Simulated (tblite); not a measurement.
## C$_{2}$H$_{9}$FNSi$_{2}$: geometry relaxation (part 1 of 2)

C$_{2}$H$_{9}$FNSi$_{2}$, multiplicity 2, SMILES [CH2]C(F)([SiH3])N[SiH3], computed with GFN2-xTB geometry optimisation, gas phase (tblite 0.8.0).

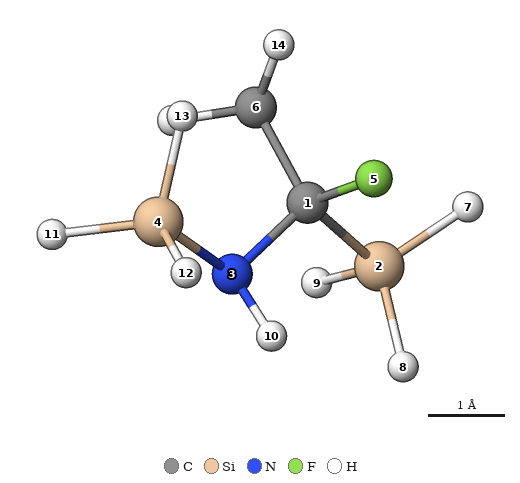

*The input geometry (ball-and-stick view, seen at a tilt; atoms are numbered from 1 in the order of the input).*

**Input**
```
{"job": {"kind": "relax", "xc": "GFN2-xTB", "basis": "xTB"}, "charge": 0, "multiplicity": 2}
C     -0.494188     0.242575    -0.192642
Si    -2.229460    -0.357854     0.139991
N      0.417685    -0.851126     0.144018
Si     2.101417    -0.393895    -0.112600
F     -0.383210     0.549597    -1.546067
C     -0.150438     1.474052     0.635894
H     -3.175362     0.579294    -0.443648
H     -2.289480    -1.700305    -0.462920
H     -2.461167    -0.541463     1.565342
H      0.151400    -1.645653    -0.457721
H      2.892897    -0.679883     1.070497
H      2.579340    -1.149753    -1.265341
H      2.151374     1.019767    -0.411822
H      0.187823     2.266184    -0.041438
H      0.664458     1.180156     1.348898
```

The first line tells a small driver script what to run in tblite; the rest is the geometry in Å.

Hardware: 1 CPU thread, shared host.

Run as:
```bash
OMP_NUM_THREADS=1 python <driver script> task.json out
```

**Output**
```
step      E/eV     max force
  0    -541.54676    2.654
  1    -541.76844    1.553
  2    -541.88145    0.810
  3    -541.93400    0.783
  4    -542.03953    0.565
  5    -542.08458    0.578
  6    -542.11445    0.510
  7    -542.15263    0.473
  8    -542.18002    0.510
  9    -542.20114    0.372
 10    -542.21753    0.392
 11    -542.23139    0.391
 12    -542.24493    0.340
 13    -542.25919    0.357
 14    -542.27430    0.462
 15    -542.29026    0.413
 16    -542.30126    0.266
 17    -542.30566    0.135
 18    -542.30795    0.142
 19    -542.31037    0.157
 20    -542.31424    0.238
 21    -542.31899    0.239
 22    -542.32314    0.182
 23    -542.32592    0.141
 24    -542.32806    0.125
 25    -542.33004    0.144
 26    -542.33179    0.105
 27    -542.33338    0.136
 28    -542.33513    0.132
 29    -542.33707    0.132
 30    -542.33850    0.099
 31    -542.33922    0.059
 32    -542.33964    0.056
 33    -542.34009    0.064
 34    -542.34068    0.076
 35    -542.34130    0.064
 36    -542.34186    0.078
 37    -542.34237    0.095
 38    -542.34288    0.084
 39    -542.34338    0.054
 40    -542.34390    0.057
 41    -542.34457    0.103
 42    -542.34556    0.146
 43    -542.34689    0.148
 44    -542.34830    0.088
 45    -542.34952    0.093
 46    -542.35075    0.113
 47    -542.35228    0.183
 48    -542.35419    0.186
 49    -542.35595    0.112
 50    -542.35741    0.091
 51    -542.35887    0.130
 52    -542.36051    0.145
 53    -542.36176    0.111
 54    -542.36248    0.055
 55    -542.36291    0.056
 56    -542.36335    0.064
 57    -542.36395    0.062
 58    -542.36463    0.052
 59    -542.36534    0.067
 60    -542.36610    0.070
 61    -542.36698    0.082
 62    -542.36789    0.076
 63    -542.36871    0.064
 64    -542.36937    0.064
 65    -542.36987    0.060
 66    -542.37035    0.060
 67    -542.37080    0.063
 68    -542.37115    0.050
 69    -542.37140    0.044
 70    -542.37169    0.046
 71    -542.37216    0.049
 72    -542.37284    0.063
 73    -542.37356    0.082
 74    -542.37423    0.073
 75    -542.37481    0.062
 76    -542.37551    0.079
 77    -542.37654    0.079
 78    -542.37782    0.099
 79    -542.37845    0.086
 80    -542.37888    0.070
 81    -542.37925    0.067
 82    -542.37987    0.061
 83    -542.38052    0.100
 84    -542.38130    0.119
 85    -542.38212    0.093
 86    -542.38301    0.078
 87    -542.38380    0.073
 88    -542.38446    0.071
 89    -542.38512    0.073
 90    -542.38592    0.080
 91    -542.38669    0.066
 92    -542.38731    0.059
 93    -542.38773    0.057
 94    -542.38824    0.073
 95    -542.38891    0.072
 96    -542.38966    0.053
 97    -542.39017    0.063
 98    -542.39060    0.059
 99    -542.39100    0.053
100    -542.39149    0.059
101    -542.39206    0.066
102    -542.39260    0.050
103    -542.39299    0.050
104    -542.39323    0.038
105    -542.39340    0.030
106    -542.39358    0.033
107    -542.39379    0.038
108    -542.39402    0.073
109    -542.39423    0.054
110    -542.39439    0.032
111    -542.39449    0.023
112    -542.39463    0.027
113    -542.39474    0.032
114    -542.39485    0.027
115    -542.39495    0.022
116    -542.39506    0.025
117    -542.39517    0.036
118    -542.39529    0.045
119    -542.39542    0.045
120    -542.39558    0.035
121    -542.39577    0.034
122    -542.39597    0.045
123    -542.39617    0.054
124    -542.39640    0.053
125    -542.39664    0.040
126    -542.39689    0.036
127    -542.39712    0.047
128    -542.39736    0.044
129    -542.39759    0.041
130    -542.39782    0.040
131    -542.39804    0.043
132    -542.39824    0.055
133    -542.39857    0.049
134    -542.39912    0.055
135    -542.39958    0.050
136    -542.39985    0.042
137    -542.40005    0.029
138    -542.40026    0.034
139    -542.40045    0.048
140    -542.40068    0.058
141    -542.40086    0.048
142    -542.40099    0.034
143    -542.40110    0.025
144    -542.40121    0.026
145    -542.40132    0.022
146    -542.40138    0.023
147    -542.40143    0.021
148    -542.40146    0.017
149    -542.40150    0.014
150    -542.40153    0.016
151    -542.40157    0.014
152    -542.40160    0.011
153    -542.40161    0.007
```

**Trajectory as extended XYZ (Å, eV, eV/Å), 27 frames, from step=0 to step=153**
```
15
Properties=species:S:1:pos:R:3:forces:R:3 step=0 energy=-541.54676
C    -0.4942    0.2426   -0.1926    1.6750   0.8570   1.5560
Si   -2.2295   -0.3579    0.1400   -1.2140  -0.6300   0.3110
N     0.4177   -0.8511    0.1440   -0.3790   0.4050  -1.1510
Si    2.1014   -0.3939   -0.1126    0.0400  -0.5330  -0.1710
F    -0.3832    0.5496   -1.5461   -0.1180   0.1110  -0.4220
C    -0.1504    1.4741    0.6359    1.6190  -1.7120  -1.2200
H    -3.1754    0.5793   -0.4436   -0.0470   0.0700  -0.0950
H    -2.2895   -1.7003   -0.4629   -0.1010   0.1060  -0.1050
H    -2.4612   -0.5415    1.5653    0.1080   0.1100   0.1100
H     0.1514   -1.6457   -0.4577    0.2240   0.3290   0.6660
H     2.8929   -0.6799    1.0705   -0.0650  -0.0910   0.2150
H     2.5793   -1.1498   -1.2653    0.1250  -0.0500  -0.0510
H     2.1514    1.0198   -0.4118    0.1650   0.2540  -0.1380
H     0.1878    2.2662   -0.0414   -0.6400   0.1420   0.5980
H     0.6645    1.1802    1.3489   -1.3920   0.6340  -0.1030
15
Properties=species:S:1:pos:R:3:forces:R:3 step=6 energy=-542.11445
C    -0.4295    0.2288   -0.1836    0.2880   0.4050   0.1170
Si   -2.2809   -0.3816    0.1642    0.3470   0.1110  -0.0100
N     0.4811   -0.8302    0.0347   -0.1630  -0.0220  -0.1230
Si    2.1700   -0.4233   -0.1523   -0.0640  -0.1390  -0.0730
F    -0.4712    0.5584   -1.5893   -0.2050  -0.1010   0.0640
C     0.0435    1.4030    0.5225   -0.3600   0.1730   0.2070
H    -3.1850    0.5908   -0.4614    0.1310  -0.1240   0.1120
H    -2.3233   -1.6979   -0.4995   -0.1020   0.1580   0.0700
H    -2.4478   -0.5204    1.6173    0.0330   0.0480  -0.1840
H     0.1437   -1.6826   -0.3805    0.1310  -0.2830   0.0280
H     2.8575   -0.7088    1.1087   -0.0500  -0.0770  -0.0400
H     2.6334   -1.1907   -1.2991    0.2540  -0.1190  -0.0310
H     2.2111    1.0060   -0.4362    0.2040   0.0080  -0.0740
H     0.0536    2.3631    0.0363   -0.1390  -0.1200   0.1550
H     0.5070    1.2769    1.4888   -0.3060   0.0820  -0.2190
15
Properties=species:S:1:pos:R:3:forces:R:3 step=12 energy=-542.24493
C    -0.3913    0.2408   -0.1908   -0.2140   0.1500  -0.1960
Si   -2.2146   -0.3582    0.1758   -0.1390  -0.0340   0.0760
N     0.5142   -0.8217   -0.0429    0.0500   0.0720   0.1410
Si    2.2004   -0.4682   -0.1995    0.3210   0.1110  -0.0250
F    -0.5573    0.5591   -1.5862    0.0870   0.0710  -0.0830
C    -0.0140    1.4284    0.5277   -0.0910   0.0040   0.0730
H    -3.1379    0.5755   -0.4340   -0.0350   0.2420  -0.0540
H    -2.3598   -1.6442   -0.4927    0.0340  -0.1850  -0.0650
H    -2.4195   -0.4941    1.6034    0.0600  -0.0070   0.2390
H     0.1741   -1.7234   -0.3309   -0.0820  -0.0480  -0.0720
H     2.8187   -0.7565    1.0946    0.0440  -0.1050   0.0150
H     2.7496   -1.2492   -1.3054    0.0770  -0.0830   0.0310
H     2.3163    0.9621   -0.4732    0.0670  -0.0420  -0.0550
H    -0.0684    2.4072    0.0979   -0.1530  -0.0590  -0.1190
H     0.3525    1.3342    1.5267   -0.0250  -0.0850   0.0940
15
Properties=species:S:1:pos:R:3:forces:R:3 step=18 energy=-542.30795
C    -0.4032    0.2554   -0.2233   -0.0380  -0.0700  -0.0270
Si   -2.2271   -0.3573    0.2011    0.0500   0.0170  -0.0410
N     0.5429   -0.7796   -0.0711    0.0270  -0.0150  -0.0190
Si    2.2531   -0.4924   -0.2284    0.0100   0.0470   0.0510
F    -0.5616    0.5963   -1.6042    0.0570   0.0030  -0.0210
C    -0.1321    1.4367    0.5452    0.0230   0.0040  -0.0310
H    -3.0974    0.6396   -0.4131    0.0030   0.0010   0.0760
H    -2.3693   -1.6473   -0.4869   -0.0420   0.0110   0.0750
H    -2.3685   -0.4784    1.6514    0.0490  -0.0100  -0.0850
H     0.1968   -1.6946   -0.3166    0.0060   0.0000  -0.0690
H     2.8191   -0.8320    1.0807    0.0470  -0.0210  -0.0040
H     2.8597   -1.3169   -1.2836   -0.1180   0.0230   0.0750
H     2.4233    0.9273   -0.5242    0.0190  -0.0430   0.0010
H    -0.2056    2.4055    0.0988   -0.0850   0.0540   0.0100
H     0.2331    1.3292    1.5446   -0.0080   0.0000   0.0080
15
Properties=species:S:1:pos:R:3:forces:R:3 step=24 energy=-542.32806
C    -0.3976    0.2568   -0.2527    0.1070   0.0060   0.0330
Si   -2.2113   -0.3488    0.1884   -0.0250  -0.0050   0.0240
N     0.5523   -0.7738   -0.0850   -0.0220   0.0220   0.0080
Si    2.2679   -0.4861   -0.2000   -0.0970  -0.0750  -0.0230
F    -0.5252    0.6079   -1.6312    0.0200  -0.0160  -0.0230
C    -0.1632    1.4385    0.5336    0.0030  -0.0120  -0.0330
H    -3.0893    0.6747   -0.3635   -0.0120  -0.0220  -0.0040
H    -2.4024   -1.6570   -0.4470   -0.0320   0.0260  -0.0320
H    -2.3151   -0.4806    1.6360    0.0530   0.0020   0.0460
H     0.2152   -1.6854   -0.3614    0.0500   0.0710  -0.0330
H     2.8529   -0.8693    1.0867   -0.0220   0.0640   0.0580
H     2.8296   -1.3404   -1.2443    0.0130  -0.0660  -0.0740
H     2.4740    0.9144   -0.5402    0.0020   0.0330   0.0690
H    -0.3086    2.4125    0.1103   -0.0280  -0.0470   0.0410
H     0.1838    1.3283    1.5409   -0.0110   0.0200  -0.0570
15
Properties=species:S:1:pos:R:3:forces:R:3 step=30 energy=-542.33850
C    -0.3840    0.2613   -0.2694   -0.0290   0.0150  -0.0550
Si   -2.2012   -0.3436    0.1943    0.0290   0.0100   0.0170
N     0.5581   -0.7678   -0.0860    0.0250  -0.0440   0.0140
Si    2.2746   -0.5045   -0.1974    0.0920   0.0340   0.0160
F    -0.4949    0.6016   -1.6527   -0.0240  -0.0120   0.0310
C    -0.1725    1.4424    0.5179   -0.0260  -0.0100   0.0180
H    -3.0891    0.6818   -0.3349   -0.0160   0.0100  -0.0030
H    -2.4395   -1.6435   -0.4406    0.0020   0.0060  -0.0340
H    -2.2526   -0.4801    1.6451    0.0350  -0.0030   0.0220
H     0.2369   -1.6662   -0.4109   -0.0650  -0.0440  -0.0320
H     2.8510   -0.8566    1.1068   -0.0470   0.0060  -0.0320
H     2.8129   -1.3798   -1.2461   -0.0050   0.0330   0.0480
H     2.5043    0.9020   -0.5100   -0.0010  -0.0260   0.0070
H    -0.3949    2.4117    0.1244   -0.0080   0.0150  -0.0310
H     0.1539    1.3331    1.5299    0.0400   0.0100   0.0130
15
Properties=species:S:1:pos:R:3:forces:R:3 step=36 energy=-542.34186
C    -0.3796    0.2576   -0.2747   -0.0780  -0.0050   0.0000
Si   -2.1940   -0.3389    0.2022   -0.0190  -0.0070   0.0030
N     0.5579   -0.7769   -0.0877   -0.0320   0.0220  -0.0380
Si    2.2757   -0.5036   -0.1920   -0.0130   0.0010   0.0140
F    -0.4923    0.5963   -1.6540   -0.0010  -0.0030  -0.0180
C    -0.1955    1.4385    0.5192    0.0340   0.0040   0.0010
H    -3.0909    0.6829   -0.3249    0.0180  -0.0020   0.0310
H    -2.4452   -1.6304   -0.4516    0.0060   0.0250   0.0110
H    -2.2190   -0.4827    1.6543    0.0140  -0.0120  -0.0230
H     0.2257   -1.6642   -0.4368    0.0350  -0.0010  -0.0020
H     2.8369   -0.8521    1.1144   -0.0060  -0.0120   0.0430
H     2.8146   -1.3801   -1.2333    0.0330  -0.0010  -0.0060
H     2.5108    0.9017   -0.4998   -0.0090   0.0000  -0.0090
H    -0.4117    2.4065    0.1158    0.0020  -0.0210  -0.0020
H     0.1698    1.3370    1.5192    0.0160   0.0140  -0.0040
15
Properties=species:S:1:pos:R:3:forces:R:3 step=42 energy=-542.34556
C    -0.3913    0.2538   -0.2883    0.1330  -0.0150   0.0590
Si   -2.1934   -0.3364    0.2119    0.0020   0.0020  -0.0130
N     0.5506   -0.7804   -0.1121    0.0210  -0.0060   0.0020
Si    2.2713   -0.5041   -0.1737   -0.0630  -0.0140  -0.0160
F    -0.5047    0.5921   -1.6660   -0.0410   0.0370  -0.0110
C    -0.1931    1.4333    0.5094   -0.0070  -0.0020  -0.0520
H    -3.0935    0.6930   -0.2904   -0.0110   0.0190   0.0400
H    -2.4558   -1.6115   -0.4628   -0.0190  -0.0320   0.0080
H    -2.1683   -0.4978    1.6604   -0.0250  -0.0250   0.0070
H     0.2302   -1.6679   -0.4729    0.0070   0.0450   0.0020
H     2.8070   -0.8522    1.1456   -0.0200   0.0020   0.0070
H     2.8315   -1.3746   -1.2100    0.0280  -0.0120   0.0220
H     2.5120    0.8980   -0.4903   -0.0050   0.0160   0.0140
H    -0.4366    2.3941    0.1071    0.0040   0.0410  -0.0150
H     0.1970    1.3522    1.5027   -0.0030  -0.0560  -0.0530
15
Properties=species:S:1:pos:R:3:forces:R:3 step=48 energy=-542.35419
C    -0.3901    0.2494   -0.3199   -0.1150   0.0630  -0.1320
Si   -2.1844   -0.3333    0.2306    0.0280  -0.0240   0.0180
N     0.5460   -0.7859   -0.1655    0.0140   0.0300  -0.0350
Si    2.2612   -0.5066   -0.1339    0.1050   0.0240   0.0060
F    -0.5544    0.5963   -1.6951    0.0250  -0.0820  -0.0280
C    -0.1841    1.4328    0.4606    0.0190  -0.0050   0.0580
H    -3.0998    0.7286   -0.1666    0.0100  -0.0050   0.0200
H    -2.4959   -1.5817   -0.4738   -0.0220  -0.0050  -0.0010
H    -2.0704   -0.5583    1.6655   -0.0430  -0.0250   0.0360
H     0.2406   -1.6572   -0.5691   -0.0540  -0.0280  -0.0220
H     2.7147   -0.8477    1.2217   -0.0160   0.0280  -0.0570
H     2.8935   -1.3735   -1.1328   -0.0100  -0.0140   0.0500
H     2.5073    0.8960   -0.4520    0.0160  -0.0060   0.0340
H    -0.4871    2.3839    0.0748    0.0430   0.0160   0.0130
H     0.2661    1.3490    1.4259    0.0010   0.0320   0.0400
15
Properties=species:S:1:pos:R:3:forces:R:3 step=54 energy=-542.36248
C    -0.3983    0.2554   -0.3658   -0.0150  -0.0200   0.0030
Si   -2.1693   -0.3398    0.2545   -0.0320   0.0020   0.0210
N     0.5484   -0.7759   -0.2383   -0.0170  -0.0290  -0.0010
Si    2.2591   -0.5031   -0.1104   -0.0150   0.0120  -0.0030
F    -0.5970    0.5764   -1.7376   -0.0200   0.0470   0.0180
C    -0.1757    1.4345    0.4211   -0.0170  -0.0070  -0.0290
H    -3.0935    0.7471   -0.0473    0.0150  -0.0180  -0.0030
H    -2.5402   -1.5565   -0.4785    0.0080   0.0130   0.0020
H    -2.0186   -0.6221    1.6775    0.0170  -0.0080  -0.0050
H     0.2342   -1.6431   -0.6457    0.0360  -0.0040  -0.0200
H     2.6334   -0.8345    1.2673    0.0180   0.0110   0.0390
H     2.9522   -1.3864   -1.0487   -0.0240  -0.0170  -0.0040
H     2.5174    0.9003   -0.4074    0.0340   0.0120  -0.0060
H    -0.5007    2.3883    0.0606    0.0340   0.0140  -0.0170
H     0.3115    1.3512    1.3692   -0.0210  -0.0100   0.0030
15
Properties=species:S:1:pos:R:3:forces:R:3 step=60 energy=-542.36610
C    -0.4115    0.2526   -0.4024    0.0380  -0.0160   0.0570
Si   -2.1605   -0.3415    0.2811    0.0380   0.0060  -0.0500
N     0.5454   -0.7749   -0.2896    0.0070   0.0350  -0.0350
Si    2.2480   -0.5004   -0.0803   -0.0030   0.0140  -0.0040
F    -0.6322    0.5840   -1.7623   -0.0230  -0.0190  -0.0090
C    -0.1951    1.4292    0.3912    0.0020  -0.0080   0.0180
H    -3.0843    0.7584    0.0471   -0.0320   0.0240  -0.0040
H    -2.5764   -1.5258   -0.4779   -0.0060  -0.0290   0.0010
H    -1.9432   -0.6733    1.6824    0.0190  -0.0080   0.0240
H     0.2585   -1.6332   -0.7358   -0.0140   0.0510  -0.0010
H     2.5777   -0.8134    1.3137   -0.0200   0.0060   0.0400
H     2.9672   -1.4042   -0.9770   -0.0180  -0.0240  -0.0160
H     2.5505    0.8958   -0.3734    0.0060   0.0070  -0.0240
H    -0.5106    2.3883    0.0351    0.0190  -0.0180  -0.0410
H     0.3296    1.3501    1.3186   -0.0140  -0.0200   0.0440
15
Properties=species:S:1:pos:R:3:forces:R:3 step=66 energy=-542.37035
C    -0.4144    0.2524   -0.4042    0.0040   0.0230  -0.0250
Si   -2.1576   -0.3469    0.2865   -0.0070  -0.0270  -0.0070
N     0.5547   -0.7615   -0.3223    0.0030   0.0120   0.0310
Si    2.2502   -0.4910   -0.0726    0.0170  -0.0220   0.0160
F    -0.6626    0.5900   -1.7601    0.0020   0.0010   0.0170
C    -0.1972    1.4272    0.3905    0.0110  -0.0060   0.0070
H    -3.0848    0.7560    0.0673    0.0010  -0.0100   0.0040
H    -2.5855   -1.5298   -0.4726    0.0160   0.0100   0.0140
H    -1.9271   -0.6939    1.6847    0.0090   0.0130  -0.0150
H     0.2696   -1.6187   -0.7680   -0.0200  -0.0160  -0.0290
H     2.5583   -0.7881    1.3351   -0.0350   0.0220  -0.0440
H     2.9437   -1.4288   -0.9570    0.0140   0.0060   0.0270
H     2.5824    0.8975   -0.3768   -0.0080  -0.0210  -0.0220
H    -0.4665    2.3897    0.0075    0.0010   0.0080   0.0100
H     0.3000    1.3376    1.3325   -0.0070   0.0070   0.0160
```

The GFN2-xTB geometry optimisation behind this (15 atoms in its input) took 4.5 s (wall time) on one thread of AMD EPYC 7R43. The machine was shared with other jobs.
